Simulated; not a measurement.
C2H8BFSi: several calculations on one system

## 1. Relaxation

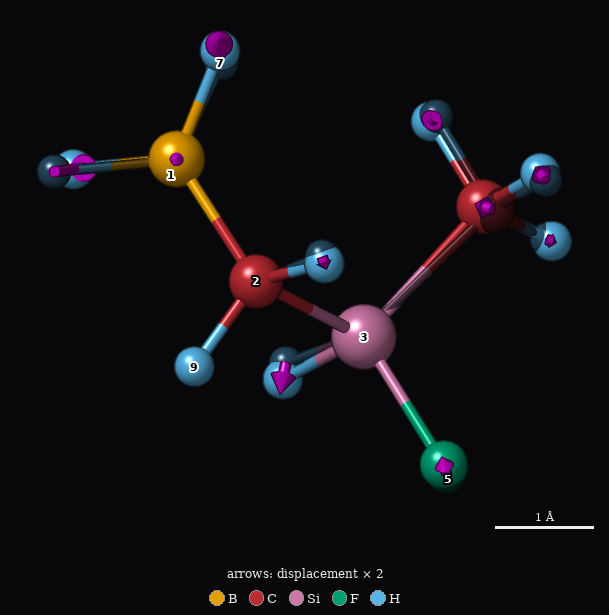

This is a relaxation of C₂H₈BFSi. The starting structure is drawn faded, the final one solid; purple arrows show the displacements, 2 times their true length. The two geometries are superimposed by the best rigid fit.

Style: ball-and-stick. Shown at a tilt.

The run was meant to prepare an end point of a later path (torsion) calculation, from a guessed geometry; whether the relaxed structure still is that end point isn't judged here.

Theory: RKS B3LYP-D4/6-31G*. (no spin polarisation; force threshold 0.015 eV/Å; at most 40 steps)

Q: What happened in the run?

A: The energy falls by 11.2 kcal/mol in 11 accepted moves (13 points after the start). Largest force component: 3.9 eV/Å at the start, 0.015 eV/Å at the end. The line search rejected the trial steps at points 7, 11 of the run, counted from 0. An H atom moves most after the best rigid fit: 0.58 Å. By element the largest moves are H 0.58 Å, C 0.12 Å, F 0.11 Å, B 0.05 Å, Si 0.03 Å. Among the contacts that change: F–Si 1.716 → 1.622 Å, C–H 1.167 → 1.097 Å, C–H 1.037 → 1.095 Å, B–H 1.253 → 1.198 Å. Among the angles between lasting bonds that change: H–C–H 117.2° → 108.0°, Si–C–H 106.0° → 110.2°, Si–C–H 108.5° → 104.5°. Among other motions, groups turn about B–C by about 30°. The run took 45 s on 2 threads of Arm Neoverse V1, on a shared host, peak memory 0.18 GiB.

## 2. Relaxation

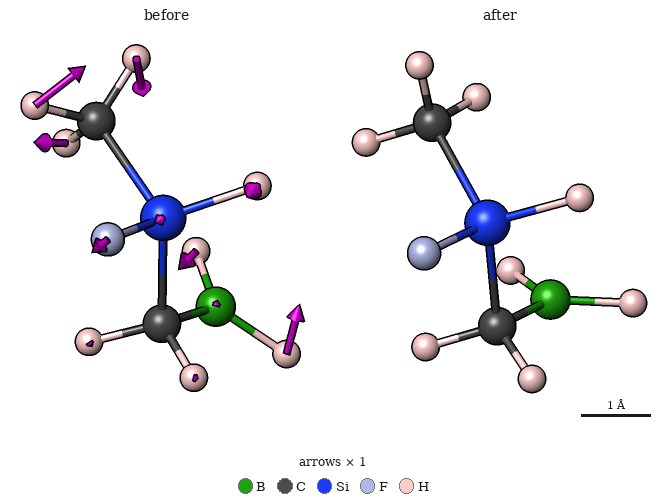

The structure of C2H8BFSi before (left) and after (right) a relaxation, at one scale. The purple arrows give the displacements, at their true length.

Style: ball-and-stick. Shown from a free direction.

The run was meant to prepare an end point of a later path (torsion) calculation, from a guessed geometry; whether the relaxed structure still is that end point isn't judged here.

Theory: RKS B3LYP-D4/6-31G* in the program.

The input:
```yaml
crystal:
  periodic: [false, false, false]
  atoms:
    - { symbol: B, position_ang: [-1.7733, -0.3332, -0.6716] }
    - { symbol: C, position_ang: [-0.3704, -0.0354, -1.2649] }
    - { symbol: Si, position_ang: [0.6888, 0.7508, 0.0265] }
    - { symbol: C, position_ang: [1.0746, -0.4351, 1.4454] }
    - { symbol: F, position_ang: [2.2102, 1.1429, -0.6644] }
    - { symbol: H, position_ang: [-2.7582, 0.2476, -1.1832] }
    - { symbol: H, position_ang: [-1.9514, -1.0205, 0.2328] }
    - { symbol: H, position_ang: [0.1167, -0.9789, -1.5941] }
    - { symbol: H, position_ang: [-0.4297, 0.6671, -2.0939] }
    - { symbol: H, position_ang: [0.0832, 1.9714, 0.5752] }
    - { symbol: H, position_ang: [0.86409, 0.01571, 2.40153] }
    - { symbol: H, position_ang: [2.22944, -0.59941, 1.42151] }
    - { symbol: H, position_ang: [0.66467, -1.36942, 1.26184] }
basis:
  gaussian: { orbitals: "6-31G*" }
hamiltonian:
  xc: b3lyp
  dispersion: d4
relax:
  f_tol: 0.015
  max_steps: 40
```

Run as
```bash
dft run input.yaml --threads 2 --pin off --max-ram 3072MiB --backend cpu --events-out ev --progress --plain --runs-dir out
```

> Summarise the run.

H12 moves most after the best rigid fit: 0.95 Å. By element the largest moves are H 0.95 Å, F 0.35 Å, Si 0.17 Å, B 0.11 Å, C 0.06 Å. Near-neighbour distances that change, for instance: Si3–F5 1.716 → 1.622 Å, C4–H12 1.167 → 1.096 Å, C4–H13 1.037 → 1.096 Å, B1–H6 1.253 → 1.198 Å. Among the angles between lasting bonds that change: H11–C4–H13 117.2° → 107.6°, Si3–C4–H12 106.0° → 111.8°, Si3–C2–H8 108.5° → 104.7°. Among other motions, groups turn about Si3–C4 by about 55°, B1–C2 by about 30°. The energy falls by 0.543 eV in 21 accepted moves (25 points after the start). Largest force component: 3.3 eV/Å at the start, 0.0071 eV/Å at the end. The line search rejected the trial steps at points 3, 13, 18, 23 of the run, counted from 0. The forces were under the threshold at step 7 (counted from 0), but the run went on from there. Cost: 82 s on 2 threads of Arm Neoverse V1, with other jobs on the host, peak memory 0.18 GiB.

## 3. Path

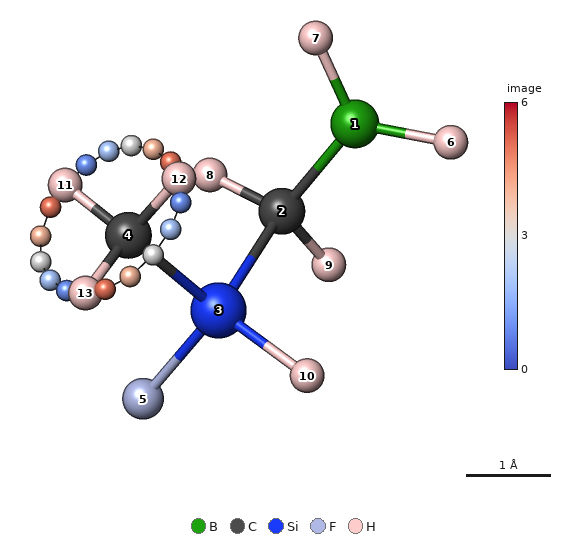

NEB run on C₂H₈BFSi. Images are numbered from 0 (start) to 6 (end). The start is drawn whole; smaller spheres mark the moving atoms (H) in the later images, joined by lines and coloured by the number of the image. The picture is a ball-and-stick view, seen from a free direction.

The calculation used RKS B3LYP-D4/6-31G*.

The input:
```yaml
crystal:
  periodic: [false, false, false]
  atoms:
    - { symbol: B, position_ang: [-1.773557, -0.373892, -0.699554] }
    - { symbol: C, position_ang: [-0.386386, -0.05048, -1.295826] }
    - { symbol: Si, position_ang: [0.717026, 0.753462, 0.014945] }
    - { symbol: C, position_ang: [0.975583, -0.377626, 1.479835] }
    - { symbol: F, position_ang: [2.149207, 1.054175, -0.683908] }
    - { symbol: H, position_ang: [-2.649409, 0.4433, -0.700157] }
    - { symbol: H, position_ang: [-1.982678, -1.426591, -0.166927] }
    - { symbol: H, position_ang: [0.170754, -0.942152, -1.613758] }
    - { symbol: H, position_ang: [-0.422191, 0.677051, -2.117336] }
    - { symbol: H, position_ang: [0.155941, 2.065655, 0.435372] }
    - { symbol: H, position_ang: [1.354908, -1.355314, 1.161209] }
    - { symbol: H, position_ang: [0.024936, -0.545217, 2.001676] }
    - { symbol: H, position_ang: [1.686167, 0.043129, 2.19943] }
basis:
  gaussian: { orbitals: "6-31G*" }
hamiltonian:
  xc: b3lyp
  dispersion: d4
neb:
  order_check: false
  images: 5
  f_tol: 0.05
  max_iterations: 60
  initial_path: idpp
  final_atoms:
    - { symbol: B, position_ang: [-1.68953258, -0.50696103, -0.76581251] }
    - { symbol: C, position_ang: [-0.33314159, -0.02276294, -1.32285834] }
    - { symbol: Si, position_ang: [0.6718429, 0.80174425, 0.05290427] }
    - { symbol: C, position_ang: [0.91234743, -0.34030193, 1.51240049] }
    - { symbol: F, position_ang: [2.12175745, 1.17674498, -0.56974226] }
    - { symbol: H, position_ang: [-2.63601706, 0.22634585, -0.72464785] }
    - { symbol: H, position_ang: [-1.804879, -1.60663554, -0.3042063] }
    - { symbol: H, position_ang: [0.30718705, -0.8385886, -1.68412451] }
    - { symbol: H, position_ang: [-0.42737025, 0.74718567, -2.09985802] }
    - { symbol: H, position_ang: [0.03242717, 2.08058601, 0.46393622] }
    - { symbol: H, position_ang: [-0.05039623, -0.54209113, 1.99946782] }
    - { symbol: H, position_ang: [1.58436351, 0.09255877, 2.26154412] }
    - { symbol: H, position_ang: [1.3317122, -1.30232436, 1.19599788] }
```

Run as
```bash
dft run input.yaml --threads 2 --pin off --max-ram 3072MiB --backend cpu --events-out ev --progress --plain --runs-dir out
```

Question: Describe the path and its energy.

Answer: The motion is a rotation about the Si3–C4 bond by about 120°. No bond forms or breaks between the ends. The two ends have the same energy, and the highest point, image 3, lies 5.81 kJ/mol above the start. The band converged in 5 iterations. The largest component of the band force went from 0.6 to 0.043 eV/Å. The climbing image converged on the top of the path. Its vibrational analysis gives one imaginary mode (155i cm⁻¹), as a transition state must have.

Cost: 82 s on 2 threads of Arm Neoverse V1, on a shared host, peak memory 0.19 GiB.
